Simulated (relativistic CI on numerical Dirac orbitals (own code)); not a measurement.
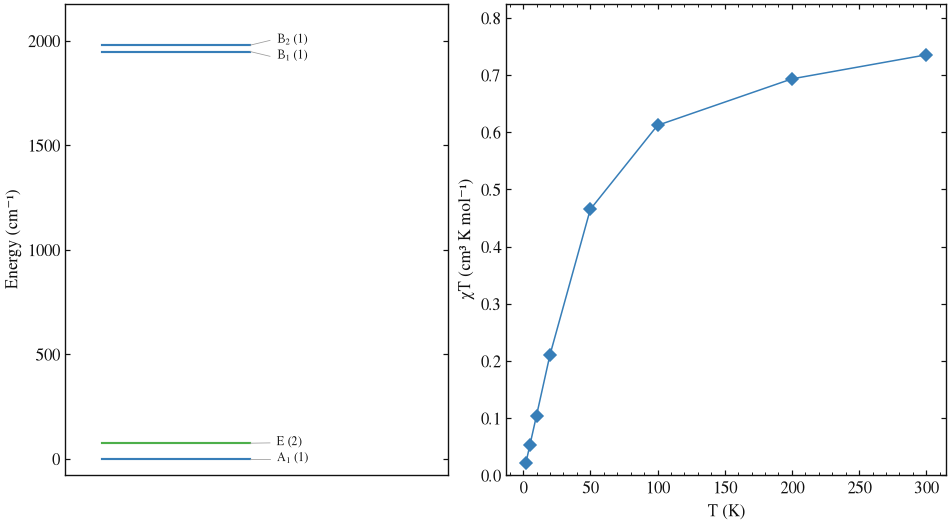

Fe⁶⁺ (3d²) in a field of D4h symmetry with 10Dq = 33,250, Ds = 950, Dt = 80 cm⁻¹. Labels give the double-group representation and, in brackets, the degeneracy; the lowest 4 of 35 levels are drawn. Computed by Dirac CI, KLI exchange-only orbitals, Breit term, model QED, valence Slater integrals scaled by 0.8 (in-house radial CI code). One open-shell configuration in a parametric field without covalency; powder susceptibility by Van Vleck's formula.

What does the figure show?

Answer. The free ion's lowest level is ³F₂. The ground level is A₁, a singlet, with total spin S = 1.00 (from expectation values). The next level lies at 75 cm⁻¹ (E). The field lowers the ground state by 24,000 cm⁻¹ against the free ion. χT is 0.0209 cm³ K mol⁻¹ at 2 K, 0.465 at 50 K and 0.736 at 300 K, an effective moment of 2.43 μB at room temperature.
